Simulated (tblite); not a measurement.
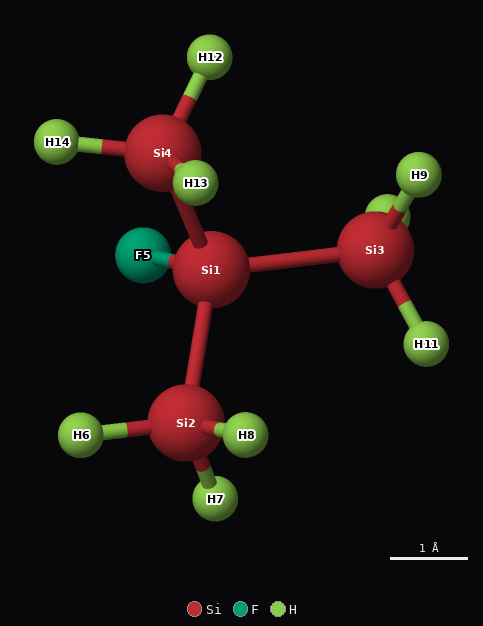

*The starting structure (ball-and-stick view, seen at a tilt; atoms are numbered from 1 in the order of the input).*

Bond lengths as drawn: F–Si 1.70 Å, H–Si 1.40 to 1.45 Å and Si–Si 2.20 to 2.22 Å.

## Si₄H₉F: geometry relaxation

Si₄H₉F, SMILES F[Si]([SiH3])([SiH3])[SiH3], computed with GFN2-xTB geometry optimisation, gas phase (tblite 0.8.0).

Log:
```
step      E/eV     max force
  0    -441.92433    2.422
  1    -442.11656    1.022
  2    -442.23280    0.918
  3    -442.28248    0.775
  4    -442.34740    0.332
  5    -442.36752    0.349
  6    -442.41211    0.643
  7    -442.45822    0.794
  8    -442.50402    0.698
  9    -442.53027    0.343
 10    -442.53877    0.143
 11    -442.54168    0.143
 12    -442.54491    0.141
 13    -442.54815    0.208
 14    -442.55235    0.212
 15    -442.55552    0.128
 16    -442.55722    0.104
 17    -442.55803    0.074
 18    -442.55873    0.089
 19    -442.55981    0.131
 20    -442.56147    0.167
 21    -442.56386    0.189
 22    -442.56706    0.199
 23    -442.57092    0.195
 24    -442.57449    0.177
 25    -442.57683    0.153
 26    -442.57834    0.121
 27    -442.57991    0.112
 28    -442.58212    0.133
 29    -442.58473    0.147
 30    -442.58631    0.084
 31    -442.58676    0.028
 32    -442.58683    0.013
 33    -442.58685    0.011
 34    -442.58687    0.012
 35    -442.58690    0.012
 36    -442.58694    0.013
 37    -442.58697    0.010
 38    -442.58698    0.006
```

Trajectory as extended XYZ (Å, eV, eV/Å), 16 of the 39 frames kept, from step=0 to step=38:
```
14
Properties=species:S:1:pos:R:3:forces:R:3 step=0 energy=-441.92433
Si    0.1884   -0.2334    0.6689   -1.9540  -1.3740   0.3990
Si    1.2480    0.4216    2.4876    0.1560   0.2990   1.1810
Si    1.4134   -1.7509   -0.4013   -0.0410  -0.4210  -0.8640
Si   -0.1925    1.4946   -0.6437    0.3500   0.7230  -1.0350
F    -1.2986   -0.9492    1.0887    0.9830   0.4960  -0.2510
H     0.4755    1.4208    3.1661   -0.1910   0.4670   0.4780
H     1.4677   -0.6927    3.3547    0.2290  -0.4520   0.6030
H     2.5084    0.9904    2.1246    0.6540   0.2850  -0.1120
H     1.8695   -1.1872   -1.6578    0.1720  -0.0080  -0.2690
H     0.6424   -2.9230   -0.6580   -0.2330  -0.7310  -0.2590
H     2.5333   -2.0883    0.3940    0.9660  -0.3640   0.4950
H    -0.4451    1.0480   -1.9844   -0.1280  -0.0170  -0.6380
H     0.9860    2.3461   -0.6717    0.1410   0.1670  -0.0420
H    -1.2853    2.2432   -0.1869   -1.1060   0.9310   0.3130
14
Properties=species:S:1:pos:R:3:forces:R:3 step=3 energy=-442.28248
Si    0.1275   -0.2741    0.6817    0.6390   0.4020  -0.1780
Si    1.2535    0.4316    2.5359   -0.0190  -0.0290   0.1340
Si    1.4192   -1.7802   -0.4307    0.0850  -0.3090   0.0900
Si   -0.1957    1.5280   -0.6796   -0.3930   0.0870   0.0210
F    -1.2817   -0.9394    1.0854   -0.6170  -0.2760   0.1870
H     0.4643    1.4526    3.2010    0.0580   0.1680   0.3190
H     1.4838   -0.7178    3.3955    0.1520   0.0170   0.3200
H     2.5390    1.0037    2.1218   -0.0490  -0.0210   0.1200
H     1.8823   -1.1880   -1.6795    0.1010  -0.1070  -0.1270
H     0.6314   -2.9716   -0.6772    0.0950  -0.3450  -0.2070
H     2.5760   -2.1071    0.4100    0.0370  -0.1130  -0.1670
H    -0.4541    1.0498   -2.0289   -0.0640   0.1760  -0.2590
H     0.9997    2.3615   -0.6758    0.0190   0.1130  -0.0690
H    -1.3342    2.2908   -0.1790   -0.0440   0.2380  -0.1840
14
Properties=species:S:1:pos:R:3:forces:R:3 step=5 energy=-442.36752
Si    0.1374   -0.2684    0.6767    0.0430   0.0840  -0.0030
Si    1.2544    0.4348    2.5712   -0.0800  -0.0350   0.0390
Si    1.4274   -1.8173   -0.4399   -0.0460  -0.0870   0.0380
Si   -0.2250    1.5514   -0.6974   -0.1340  -0.0270   0.0130
F    -1.3099   -0.9507    1.0950    0.2520   0.1280  -0.0650
H     0.4653    1.4790    3.2420    0.2410  -0.1050   0.1490
H     1.5032   -0.7264    3.4394    0.0730   0.2760   0.1180
H     2.5486    1.0079    2.1309   -0.2560  -0.1090   0.2100
H     1.8955   -1.1986   -1.6972   -0.0100  -0.2570   0.1480
H     0.6351   -3.0207   -0.7024    0.2600  -0.0810  -0.1290
H     2.5995   -2.1256    0.4042   -0.1160  -0.1010  -0.2580
H    -0.4633    1.0659   -2.0681   -0.0340   0.2880   0.0780
H     1.0042    2.3759   -0.6834   -0.3060  -0.0800  -0.0740
H    -1.3613    2.3327   -0.1902    0.1140   0.1050  -0.2630
14
Properties=species:S:1:pos:R:3:forces:R:3 step=8 energy=-442.50402
Si    0.1708   -0.2393    0.6653   -0.3230  -0.3130   0.0810
Si    1.2321    0.4299    2.6372   -0.1750  -0.0580  -0.1080
Si    1.4229   -1.8934   -0.4478   -0.2880   0.3200  -0.0510
Si   -0.2996    1.5790   -0.7234    0.3100  -0.1910   0.0300
F    -1.2999   -0.9399    1.0965    0.6060   0.2980  -0.1750
H     0.5236    1.5005    3.3528    0.0750  -0.1380   0.0620
H     1.5538   -0.6764    3.5476   -0.0640   0.1300   0.0430
H     2.5094    0.9919    2.1966    0.0870   0.0470   0.0400
H     1.9162   -1.2804   -1.6948   -0.0570  -0.1480   0.0400
H     0.7041   -3.1286   -0.7780    0.1430   0.0450   0.0130
H     2.6180   -2.1865    0.3364    0.0740  -0.1680   0.0530
H    -0.4908    1.1636   -2.1204   -0.1180   0.1100   0.0810
H     0.9385    2.3839   -0.7147   -0.1650  -0.0090  -0.0160
H    -1.3881    2.4357   -0.2725   -0.1050   0.0770  -0.0910
14
Properties=species:S:1:pos:R:3:forces:R:3 step=10 energy=-442.53877
Si    0.1724   -0.2412    0.6649    0.1000  -0.0500  -0.0330
Si    1.2171    0.4240    2.6393    0.0060  -0.0070  -0.0730
Si    1.4071   -1.8916   -0.4462   -0.0290   0.0980   0.0440
Si   -0.3034    1.5706   -0.7212    0.0390  -0.0450   0.0520
F    -1.2672   -0.9227    1.0879    0.0100   0.0110  -0.0050
H     0.5443    1.4925    3.3779   -0.0560  -0.0420   0.0760
H     1.5599   -0.6521    3.5698   -0.0820  -0.0060   0.0650
H     2.4980    0.9877    2.2160    0.1170   0.0590  -0.0220
H     1.9159   -1.3087   -1.6888   -0.0280  -0.0110  -0.1220
H     0.7315   -3.1441   -0.7927    0.0340   0.0270   0.0350
H     2.6171   -2.2074    0.3183   -0.0270  -0.1070   0.0560
H    -0.5028    1.1939   -2.1212   -0.1270  -0.0020  -0.0280
H     0.9114    2.3832   -0.7227    0.0900   0.1100   0.0120
H    -1.3902    2.4558   -0.3005   -0.0470  -0.0350  -0.0550
14
Properties=species:S:1:pos:R:3:forces:R:3 step=13 energy=-442.54815
Si    0.1805   -0.2474    0.6626    0.0220   0.0960   0.0120
Si    1.2201    0.4244    2.6290    0.1120   0.0570   0.0880
Si    1.4055   -1.8776   -0.4435    0.1490  -0.1140  -0.0900
Si   -0.2931    1.5650   -0.7156    0.0010   0.1070  -0.0730
F    -1.2603   -0.9190    1.0854   -0.0230  -0.0160   0.0050
H     0.5377    1.4824    3.3822   -0.0150  -0.0680   0.0070
H     1.5466   -0.6507    3.5724   -0.0620   0.0280   0.0040
H     2.5100    0.9940    2.2132   -0.0200  -0.0030   0.0270
H     1.9098   -1.3102   -1.7006   -0.0350  -0.0270  -0.0240
H     0.7357   -3.1345   -0.7850    0.0040   0.0230   0.0260
H     2.6104   -2.2192    0.3259   -0.0620  -0.0460   0.0040
H    -0.5183    1.1925   -2.1182   -0.0650   0.0120   0.0490
H     0.9194    2.3942   -0.7204   -0.0240   0.0190   0.0010
H    -1.3930    2.4461   -0.3065    0.0180  -0.0680  -0.0380
14
Properties=species:S:1:pos:R:3:forces:R:3 step=15 energy=-442.55552
Si    0.1946   -0.2439    0.6596   -0.0650   0.0840   0.0340
Si    1.2288    0.4287    2.6360    0.0400   0.0290   0.0960
Si    1.4145   -1.8828   -0.4498    0.0590  -0.0690  -0.0890
Si   -0.2924    1.5724   -0.7202    0.0240   0.0770  -0.0830
F    -1.2535   -0.9149    1.0835    0.0980   0.0350  -0.0280
H     0.5363    1.4710    3.4049    0.0050  -0.0490  -0.0470
H     1.5348   -0.6419    3.5932   -0.0260   0.0210  -0.0420
H     2.5190    0.9998    2.2211   -0.0320  -0.0090   0.0510
H     1.9043   -1.3250   -1.7174   -0.0040  -0.0200   0.0090
H     0.7489   -3.1405   -0.7861   -0.0510  -0.0120   0.0120
H     2.6038   -2.2458    0.3267    0.0210  -0.0170   0.0170
H    -0.5451    1.2053   -2.1213   -0.0010   0.0010   0.0680
H     0.9186    2.4104   -0.7226   -0.0810  -0.0250  -0.0180
H    -1.4015    2.4469   -0.3269    0.0130  -0.0450   0.0190
14
Properties=species:S:1:pos:R:3:forces:R:3 step=18 energy=-442.55873
Si    0.1989   -0.2348    0.6597    0.0800   0.0260  -0.0300
Si    1.2337    0.4316    2.6434   -0.0280  -0.0190  -0.0360
Si    1.4205   -1.8883   -0.4563   -0.0350   0.0170   0.0390
Si   -0.2912    1.5793   -0.7261   -0.0200  -0.0260   0.0300
F    -1.2440   -0.9109    1.0808    0.0360   0.0150  -0.0100
H     0.5349    1.4644    3.4098   -0.0280   0.0270  -0.0030
H     1.5286   -0.6387    3.5978    0.0030  -0.0370   0.0000
H     2.5208    1.0018    2.2289    0.0170   0.0120   0.0490
H     1.9029   -1.3318   -1.7244    0.0250  -0.0140  -0.0200
H     0.7481   -3.1442   -0.7854   -0.0510  -0.0100   0.0060
H     2.6037   -2.2569    0.3283    0.0180  -0.0050  -0.0080
H    -0.5549    1.2091   -2.1186    0.0040  -0.0220  -0.0270
H     0.9132    2.4159   -0.7255    0.0010   0.0380  -0.0330
H    -1.4042    2.4436   -0.3317   -0.0210  -0.0020   0.0410
14
Properties=species:S:1:pos:R:3:forces:R:3 step=20 energy=-442.56147
Si    0.2101   -0.2222    0.6572    0.1410  -0.0600  -0.0660
Si    1.2356    0.4322    2.6449   -0.0120  -0.0110  -0.0440
Si    1.4220   -1.8893   -0.4587   -0.0010  -0.0090   0.0560
Si   -0.2891    1.5824   -0.7284   -0.0630  -0.0230   0.0510
F    -1.2273   -0.9045    1.0760   -0.0300  -0.0050   0.0100
H     0.5279    1.4601    3.4067   -0.0370   0.0510   0.0210
H     1.5213   -0.6424    3.5952    0.0110  -0.0500   0.0150
H     2.5245    1.0052    2.2416    0.0240   0.0140   0.0520
H     1.9044   -1.3368   -1.7320    0.0140  -0.0450   0.0270
H     0.7354   -3.1445   -0.7805   -0.0070   0.0600   0.0200
H     2.6063   -2.2643    0.3316   -0.0560   0.0160  -0.0700
H    -0.5606    1.2051   -2.1152    0.0020  -0.0250  -0.0660
H     0.9079    2.4241   -0.7321    0.0400   0.0730  -0.0420
H    -1.4075    2.4349   -0.3255   -0.0250   0.0130   0.0370
14
Properties=species:S:1:pos:R:3:forces:R:3 step=23 energy=-442.57092
Si    0.2762   -0.1882    0.6360   -0.0330  -0.1910  -0.0200
Si    1.2410    0.4347    2.6539    0.0590   0.0490   0.0890
Si    1.4281   -1.9007   -0.4639    0.0620  -0.0490  -0.0700
Si   -0.2938    1.5956   -0.7353    0.0180   0.0680  -0.0640
F    -1.1613   -0.8762    1.0576   -0.0410  -0.0020   0.0110
H     0.5006    1.4500    3.4099    0.0030  -0.0040  -0.0180
H     1.4964   -0.6581    3.5982   -0.0010   0.0040  -0.0340
H     2.5421    1.0208    2.3074    0.0060   0.0040   0.0670
H     1.9124   -1.3762   -1.7558   -0.0080  -0.0960   0.1190
H     0.6951   -3.1414   -0.7636    0.0470   0.1460   0.0420
H     2.6068   -2.3004    0.3260   -0.0750   0.0190  -0.1000
H    -0.5890    1.1966   -2.1158    0.0190   0.0110   0.0030
H     0.8854    2.4708   -0.7687   -0.0510   0.0300  -0.0530
H    -1.4291    2.4127   -0.3052   -0.0060   0.0110   0.0280
14
Properties=species:S:1:pos:R:3:forces:R:3 step=25 energy=-442.57683
Si    0.3168   -0.1803    0.6207   -0.1340  -0.0510   0.0530
Si    1.2462    0.4383    2.6636    0.0350   0.0270   0.0420
Si    1.4339   -1.9108   -0.4694    0.0070   0.0180  -0.0550
Si   -0.2978    1.6063   -0.7418    0.0670   0.0190  -0.0460
F    -1.1253   -0.8596    1.0476   -0.0430  -0.0140   0.0090
H     0.4848    1.4460    3.4114    0.0160  -0.0300  -0.0300
H     1.4834   -0.6680    3.5984   -0.0050   0.0250  -0.0360
H     2.5525    1.0302    2.3539    0.0220   0.0120   0.0620
H     1.9183   -1.4077   -1.7612    0.0320  -0.0520   0.0050
H     0.6735   -3.1308   -0.7515   -0.0070   0.0410   0.0180
H     2.6028   -2.3202    0.3134    0.0490  -0.0320  -0.0170
H    -0.6031    1.1927   -2.1180    0.0160   0.0350   0.0360
H     0.8677    2.5017   -0.7959   -0.0830   0.0130  -0.0480
H    -1.4425    2.4019   -0.2902    0.0280  -0.0130   0.0080
14
Properties=species:S:1:pos:R:3:forces:R:3 step=28 energy=-442.58212
Si    0.3315   -0.1782    0.6167    0.0100   0.0970   0.0300
Si    1.2558    0.4442    2.6706   -0.0240  -0.0300  -0.1030
Si    1.4406   -1.9128   -0.4768   -0.0150   0.0430   0.0980
Si   -0.2918    1.6140   -0.7488   -0.0430  -0.0860   0.0930
F    -1.1087   -0.8513    1.0423   -0.1060  -0.0460   0.0290
H     0.4710    1.4392    3.4036   -0.0050   0.0160   0.0140
H     1.4707   -0.6758    3.5892    0.0120  -0.0070   0.0180
H     2.5664    1.0406    2.3977    0.0290   0.0170   0.0410
H     1.9288   -1.4356   -1.7684    0.0620   0.0010  -0.1050
H     0.6502   -3.1130   -0.7364   -0.0370  -0.0400  -0.0100
H     2.6061   -2.3375    0.3031    0.0450  -0.0300  -0.0120
H    -0.6103    1.1900   -2.1143   -0.0020   0.0220  -0.0350
H     0.8467    2.5303   -0.8241    0.0170   0.0660  -0.0390
H    -1.4459    2.3858   -0.2735    0.0550  -0.0230  -0.0170
14
Properties=species:S:1:pos:R:3:forces:R:3 step=30 energy=-442.58631
Si    0.3465   -0.1684    0.6151    0.0460   0.0570  -0.0030
Si    1.2636    0.4484    2.6734   -0.0120  -0.0190  -0.0710
Si    1.4458   -1.9132   -0.4793    0.0230  -0.0010   0.0490
Si   -0.2885    1.6167   -0.7513   -0.0350  -0.0420   0.0630
F    -1.0956   -0.8441    1.0381   -0.0490  -0.0170   0.0190
H     0.4585    1.4322    3.3994   -0.0050   0.0230   0.0190
H     1.4590   -0.6817    3.5833    0.0140  -0.0150   0.0240
H     2.5818    1.0524    2.4508   -0.0130  -0.0040   0.0080
H     1.9452   -1.4692   -1.7834    0.0120   0.0030  -0.0270
H     0.6251   -3.0998   -0.7230   -0.0040  -0.0050  -0.0030
H     2.6142   -2.3614    0.2892   -0.0140  -0.0020  -0.0210
H    -0.6195    1.1926   -2.1129   -0.0100  -0.0020  -0.0460
H     0.8212    2.5657   -0.8587    0.0290   0.0270  -0.0060
H    -1.4462    2.3697   -0.2598    0.0200  -0.0060  -0.0060
14
Properties=species:S:1:pos:R:3:forces:R:3 step=33 energy=-442.58685
Si    0.3441   -0.1681    0.6162   -0.0060  -0.0020  -0.0010
Si    1.2617    0.4471    2.6713   -0.0070  -0.0040   0.0030
Si    1.4458   -1.9133   -0.4773    0.0070   0.0030  -0.0030
Si   -0.2905    1.6144   -0.7494    0.0020   0.0010  -0.0100
F    -1.1002   -0.8456    1.0398    0.0020   0.0060   0.0040
H     0.4612    1.4341    3.4019    0.0040   0.0000   0.0000
H     1.4622   -0.6803    3.5861    0.0040   0.0010   0.0020
H     2.5797    1.0511    2.4492   -0.0060  -0.0020  -0.0010
H     1.9459   -1.4688   -1.7830    0.0000   0.0000   0.0000
H     0.6283   -3.1021   -0.7255   -0.0010   0.0090   0.0050
H     2.6148   -2.3610    0.2873    0.0040  -0.0070   0.0000
H    -0.6188    1.1952   -2.1157   -0.0040   0.0010  -0.0050
H     0.8217    2.5642   -0.8578    0.0020  -0.0030   0.0020
H    -1.4449    2.3729   -0.2624    0.0000  -0.0020   0.0050
14
Properties=species:S:1:pos:R:3:forces:R:3 step=35 energy=-442.58690
Si    0.3424   -0.1687    0.6163    0.0000  -0.0010  -0.0050
Si    1.2604    0.4463    2.6711    0.0000   0.0000   0.0090
Si    1.4468   -1.9129   -0.4772   -0.0080   0.0040   0.0030
Si   -0.2908    1.6139   -0.7501   -0.0010   0.0060  -0.0080
F    -1.1017   -0.8455    1.0409   -0.0010   0.0030   0.0020
H     0.4624    1.4348    3.4026    0.0030  -0.0040  -0.0020
H     1.4636   -0.6800    3.5871    0.0000   0.0040  -0.0020
H     2.5783    1.0504    2.4471   -0.0080  -0.0030  -0.0020
H     1.9457   -1.4677   -1.7827    0.0040   0.0020  -0.0060
H     0.6293   -3.1017   -0.7257   -0.0010   0.0080   0.0040
H     2.6152   -2.3612    0.2873    0.0100  -0.0070   0.0020
H    -0.6190    1.1956   -2.1171   -0.0020   0.0040   0.0020
H     0.8232    2.5628   -0.8563   -0.0050  -0.0080   0.0010
H    -1.4448    2.3737   -0.2625    0.0070  -0.0070   0.0010
14
Properties=species:S:1:pos:R:3:forces:R:3 step=38 energy=-442.58698
Si    0.3439   -0.1675    0.6150    0.0050   0.0020   0.0000
Si    1.2595    0.4455    2.6715    0.0030   0.0030   0.0020
Si    1.4489   -1.9118   -0.4772   -0.0020   0.0000   0.0030
Si   -0.2905    1.6142   -0.7524   -0.0020  -0.0030   0.0030
F    -1.1000   -0.8431    1.0417   -0.0010   0.0000  -0.0020
H     0.4620    1.4342    3.4022   -0.0040   0.0000   0.0030
H     1.4632   -0.6806    3.5870   -0.0020  -0.0020   0.0010
H     2.5771    1.0505    2.4505    0.0010  -0.0010  -0.0050
H     1.9471   -1.4697   -1.7844    0.0030   0.0010   0.0020
H     0.6266   -3.0975   -0.7228   -0.0030   0.0020   0.0010
H     2.6168   -2.3652    0.2863    0.0020   0.0000  -0.0030
H    -0.6215    1.1958   -2.1184   -0.0010   0.0050  -0.0010
H     0.8221    2.5642   -0.8582   -0.0010  -0.0050  -0.0030
H    -1.4442    2.3708   -0.2600    0.0030  -0.0020  -0.0010
```

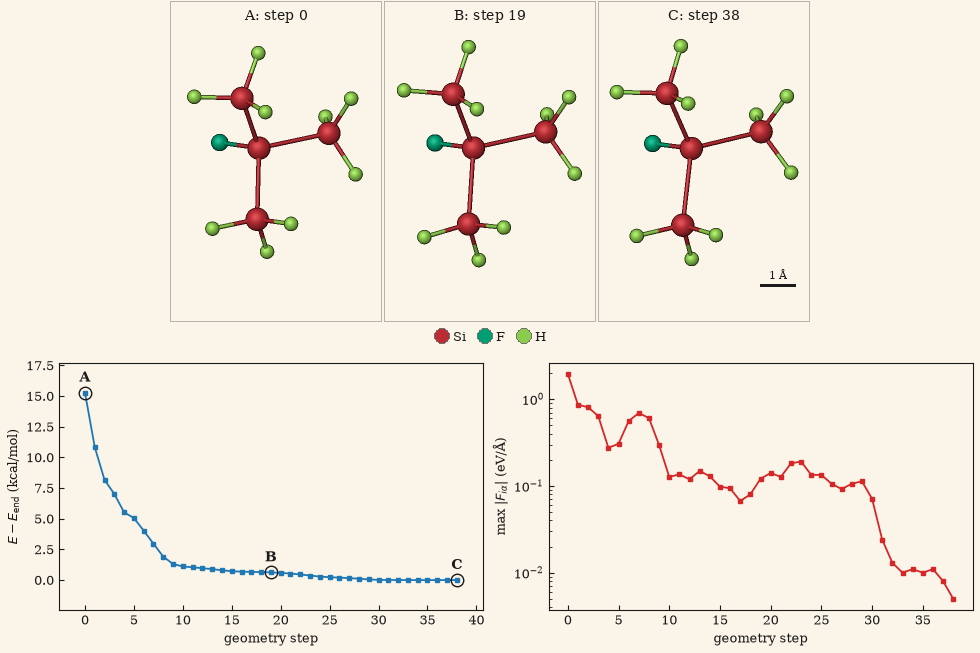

*Frames of the relaxation (ball-and-stick view, seen at a tilt) above the curves, on which the letters mark them (steps are counted from 0).*

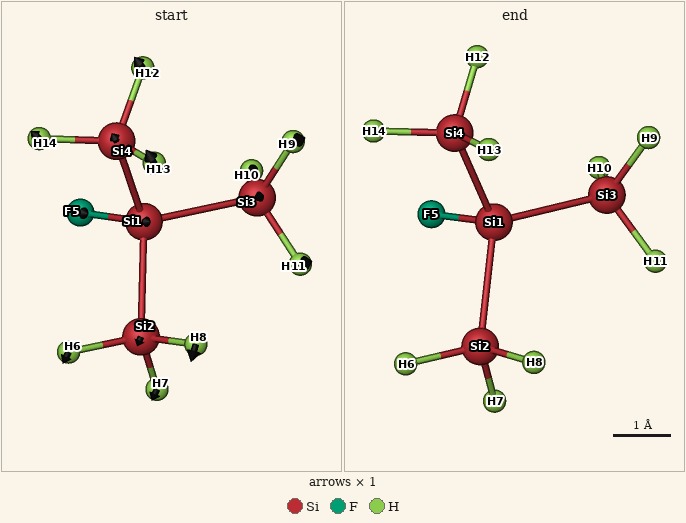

*Before (left) and after (right) the relaxation, at one scale (ball-and-stick view, seen at a tilt). The black arrows give the displacements, at true length.*

The largest move after the best rigid fit is that of H8, 0.34 Å. Largest moves by element: H 0.34 Å, F 0.23 Å, Si 0.19 Å. Among the contacts that change: Si1–Si2 2.204 → 2.333 Å, Si1–Si3 2.225 → 2.336 Å, Si4–H14 1.401 → 1.465 Å, Si3–H11 1.414 → 1.467 Å. Among the angles that change: Si2–Si1–F5 110.0° → 102.9°, Si4–Si1–F5 109.0° → 103.1°, Si2–Si1–Si3 109.6° → 115.0°. The energy falls by 15.3 kcal/mol in 38 geometry steps. The largest force component goes from 2 to 0.005 eV/Å. (Atoms are counted from 1 in the order of the input.)

The run was set up as follows.

The input:
```
{"job": {"kind": "relax", "xc": "GFN2-xTB", "basis": "xTB"}, "charge": 0, "multiplicity": 1}
Si     0.188410    -0.233393     0.668921
Si     1.248024     0.421566     2.487638
Si     1.413409    -1.750918    -0.401288
Si    -0.192466     1.494633    -0.643652
F     -1.298596    -0.949175     1.088682
H      0.475457     1.420826     3.166111
H      1.467709    -0.692749     3.354718
H      2.508391     0.990371     2.124567
H      1.869497    -1.187221    -1.657795
H      0.642371    -2.923036    -0.657980
H      2.533296    -2.088328     0.393956
H     -0.445150     1.047955    -1.984439
H      0.985983     2.346128    -0.671702
H     -1.285297     2.243231    -0.186933
```

The first line tells a small driver script what to run in tblite; the rest is the geometry in Å.

Launch command:
```bash
OMP_NUM_THREADS=1 python <driver script> task.json out
```

Results in brief:

- outcome: converged
- total energy: −442.5870 eV
- hardware: 1 CPU thread, shared host
- wall time: 0.84 s
- peak memory: 0.18 GiB

Hardware: one thread of AMD EPYC 9R45. The machine was shared with other jobs.
